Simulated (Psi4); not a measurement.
# AgH3O2 (SMILES [OH][Ag-][OH2+]) at HF/3-21G

Aim: the vertical singlet–triplet gap of AgH3O2 at HF/3-21G, from 2 runs. Input form: a QCSchema input.

Program for the calculation: Psi4 1.11.

**1. The structure to begin with**

The species is AgH3O2 (6 atoms), typed as a singlet with charge 0. SMILES: `[OH][Ag-][OH2+]`. The shape comes from GFN2-xTB, which is rough for such elements, and wasn't checked as a minimum.

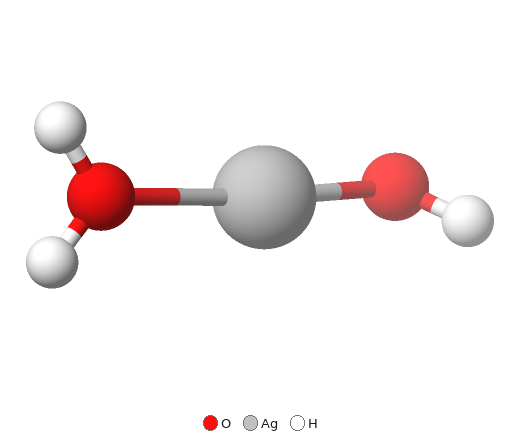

The structure, seen from a chosen angle (oxygen red, silver light grey, hydrogen white).

**2. The energy at HF/3-21G**

The input, agh3o2.json:

```json
{
  "schema_name": "qcschema_input",
  "schema_version": 1,
  "molecule": {
    "schema_name": "qcschema_molecule",
    "schema_version": 2,
    "symbols": ["O", "Ag", "O", "H", "H", "H"],
    "geometry": [-2.87119318, -3.77338623, -1.23845091, -0.68568712, -0.81787347, -0.32280302, 2.03497047, 2.30440763, 1.08702716, -4.11470856, -3.49863895, -2.52431505, 3.46456719, 2.95305612, 0.18456955, 2.17203231, 2.8323971, 2.81397227],
    "molecular_charge": 0,
    "molecular_multiplicity": 1,
    "fix_symmetry": "c1",
    "fix_com": true,
    "fix_orientation": true
  },
  "driver": "energy",
  "model": {
    "method": "scf",
    "basis": "3-21G"
  },
  "keywords": {
    "puream": true,
    "e_convergence": 1e-09,
    "d_convergence": 1e-08,
    "scf_type": "pk"
  }
}
```

Started as:

```
$ psi4 --qcschema agh3o2.json -n 1 --memory 1600MB
```

stdout:

```text
Psi4 1.11 release

   => Loading Basis Set <=

    Name: 3-21G
    Role: ORBITAL
    Keyword: BASIS

         ---------------------------------------------------------
                                   SCF
                              RHF Reference
                        1 Threads,   1525 MiB Core
         ---------------------------------------------------------

  ==> Geometry <==

    Molecular point group: c1
    Full point group: C1

    Geometry (in Bohr), charge = 0, multiplicity = 1:

[... 86 lines left out ...]
                        Total Energy        Delta E     RMS |[F,P]|
[... 3 lines left out ...]
   @RHF iter   2: -5322.65968149078253    3.53452e-01   3.16956e-02 ADIIS/DIIS
[... 2 lines left out ...]
   @RHF iter   5: -5324.10849867647175   -1.54201e-03   3.12314e-04 ADIIS/DIIS
[... 2 lines left out ...]
   @RHF iter   8: -5324.10899121646617   -9.62875e-06   1.84641e-05 DIIS
[... 2 lines left out ...]
   @RHF iter  11: -5324.10899401410461   -3.82170e-09   1.78364e-07 DIIS
[... 2 lines left out ...]
   @RHF iter  14: -5324.10899401439929   -9.09495e-13   2.89127e-09 DIIS
[... 29 lines left out ...]
  @RHF Final Energy: -5324.10899401439929
[... 3 lines left out ...]
    Nuclear Repulsion Energy =            235.8197578096667826
    One-Electron Energy =               -7840.9951608112087342
    Two-Electron Energy =                2281.0664089871429496
    Total Energy =                      -5324.1089940143992862

Computation Completed

Properties will be evaluated at   0.000000,   0.000000,   0.000000 [a0]

Properties computed using the SCF density matrix

 Multipole Moments:

 ------------------------------------------------------------------------------------
     Multipole            Electronic (a.u.)      Nuclear  (a.u.)        Total (a.u.)
 ------------------------------------------------------------------------------------

 L = 1.  Multiply by 2.5417464519 to convert [e a0] to [Debye]
 Dipole X            :         39.4329712          -37.3951854            2.0377858
 Dipole Y            :         50.7256600          -47.9050676            2.8205924
 Dipole Z            :         16.6531615          -15.9089052            0.7442564
 Magnitude           :                                                    3.5584028

 ------------------------------------------------------------------------------------

	total time  =          1 seconds =       0.02 minutes

    Psi4 run time: 0:00:01.10
```

The result, in JSON:

```text
{
 "driver": "energy",
 "model": {
  "method": "scf",
  "basis": "3-21G"
 },
 "success": true,
 "return_result": -5324.108994014399,
 "properties": {
  "calcinfo_nbasis": 60,
  "calcinfo_nmo": 60,
  "calcinfo_nalpha": 33,
  "calcinfo_nbeta": 33,
  "calcinfo_natom": 6,
  "nuclear_repulsion_energy": 235.81975780966678,
  "return_energy": -5324.108994014399,
  "scf_one_electron_energy": -7840.995160811209,
  "scf_two_electron_energy": 2281.066408987143,
  "scf_dipole_moment": [2.0377858100559294, 2.820592425626927, 0.7442563675676475],
  "scf_total_energy": -5324.108994014399,
  "scf_iterations": 14
 }
}
```

Wall time 2.4 s (1 thread of Intel Xeon 6975P-C (Granite Rapids), shared host); peak memory 0.21 GiB.

**3. The triplet, same level**

Changes to agh3o2.json since step 2:

```diff
@@ -9,6 +9,4 @@
     "molecular_charge": 0,
-    "molecular_multiplicity": 1,
-    "fix_symmetry": "c1",
-    "fix_com": true,
-    "fix_orientation": true
+    "molecular_multiplicity": 3,
+    "fix_symmetry": "c1"
   },
@@ -20,2 +18,3 @@
   "keywords": {
+    "reference": "uhf",
     "puream": true,
@@ -23,3 +22,5 @@
     "d_convergence": 1e-08,
-    "scf_type": "pk"
+    "scf_type": "pk",
+    "maxiter": 200,
+    "scf_properties": ["LOWDIN_CHARGES", "DIPOLE", "MULLIKEN_CHARGES"]
   }
```

Started as:

```
$ psi4 --qcschema agh3o2.json -n 1 --memory 1600MB
```

stdout:

```text
Psi4 1.11 release

   => Loading Basis Set <=

    Name: 3-21G
    Role: ORBITAL
    Keyword: BASIS

         ---------------------------------------------------------
                                   SCF
                              UHF Reference
                        1 Threads,   1525 MiB Core
         ---------------------------------------------------------

  ==> Geometry <==

    Molecular point group: c1
    Full point group: C1

    Geometry (in Bohr), charge = 0, multiplicity = 3:

[... 90 lines left out ...]
   @UHF iter   2: -5305.33130301074016    1.71658e+01   6.93450e-02 ADIIS/DIIS
[... 6 lines left out ...]
   @UHF iter   9: -5324.02979466954821   -3.03916e-04   7.05690e-05 DIIS
[... 6 lines left out ...]
   @UHF iter  16: -5324.03009095861307   -1.42757e-05   1.19652e-05 DIIS
[... 6 lines left out ...]
   @UHF iter  23: -5324.03015652445902   -8.91305e-09   3.85224e-07 DIIS
[... 6 lines left out ...]
  Energy and wave function converged.
[... 53 lines left out ...]
  @UHF Final Energy: -5324.03015652831709
[... 32 lines left out ...]
 Dipole Z            :         -0.1012961            1.0439476            0.9426515
[... 2 lines left out ...]
 ------------------------------------------------------------------------------------
  Mulliken Charges: (a.u.)
   Center  Symbol    Alpha    Beta     Spin     Total
       1     O     4.69311  3.62555  1.06756 -0.31866
       2    AG    24.09701 23.14041  0.95660 -0.23742
       3     O     4.35026  4.35168 -0.00142 -0.70194
       4     H     0.26140  0.30312 -0.04173  0.43548
       5     H     0.29541  0.28771  0.00770  0.41688
       6     H     0.30281  0.29153  0.01128  0.40565

   Total alpha = 34.00000, Total beta = 32.00000, Total charge = -0.00000

  Lowdin Charges: (a.u.)
   Center  Symbol    Alpha    Beta     Spin     Total
       1     O     4.56102  3.48362  1.07740 -0.04464
       2    AG    24.15671 23.25830  0.89841 -0.41501
       3     O     4.18914  4.16482  0.02432 -0.35396
       4     H     0.35198  0.37174 -0.01976  0.27628
       5     H     0.36883  0.35940  0.00943  0.27177
       6     H     0.37232  0.36212  0.01020  0.26556

  Total alpha = 34.00000, Total beta = 32.00000, Total charge =  0.00000

	total time  =          1 seconds =       0.02 minutes

    Psi4 run time: 0:00:01.44
```

The result, in JSON:

```text
{
 "driver": "energy",
 "model": {
  "method": "scf",
  "basis": "3-21G"
 },
 "success": true,
 "return_result": -5324.030156528317,
 "properties": {
  "calcinfo_nbasis": 60,
  "calcinfo_nmo": 60,
  "calcinfo_nalpha": 34,
  "calcinfo_nbeta": 32,
  "calcinfo_natom": 6,
  "nuclear_repulsion_energy": 235.81975780966678,
  "return_energy": -5324.030156528317,
  "scf_one_electron_energy": -7838.558077891614,
  "scf_two_electron_energy": 2278.70816355363,
  "scf_dipole_moment": [0.8282033697466851, 0.11155275981095203, 0.9426515374535753],
  "scf_total_energy": -5324.030156528317,
  "scf_iterations": 29
 }
}
```

Run time: 2.5 s. Hardware: 1 thread of Intel Xeon 6975P-C (Granite Rapids), shared host; peak memory 0.2 GiB.

**4. Outcome**

Level: HF/3-21G.

```
                                        quantity           value
                           singlet: total energy  -5324.10899 Eh
                          singlet: dipole moment          9.04 D
                            singlet: HOMO energy        -8.00 eV
                            singlet: LUMO energy         1.53 eV
                          singlet: HOMO–LUMO gap         9.53 eV
                           triplet: total energy  -5324.03016 Eh
                          triplet: dipole moment          3.20 D
     triplet: HOMO energy (highest over α and β)        -3.22 eV
      triplet: LUMO energy (lowest over α and β)         1.49 eV
                                   triplet: ⟨S²⟩           2.006
vertical energy of the triplet above the singlet        2.145 eV
```

**Reading.** At this shape the triplet lies 2.15 eV (207 kJ/mol) above the singlet. Relativity is left out although the molecule holds a heavy atom.
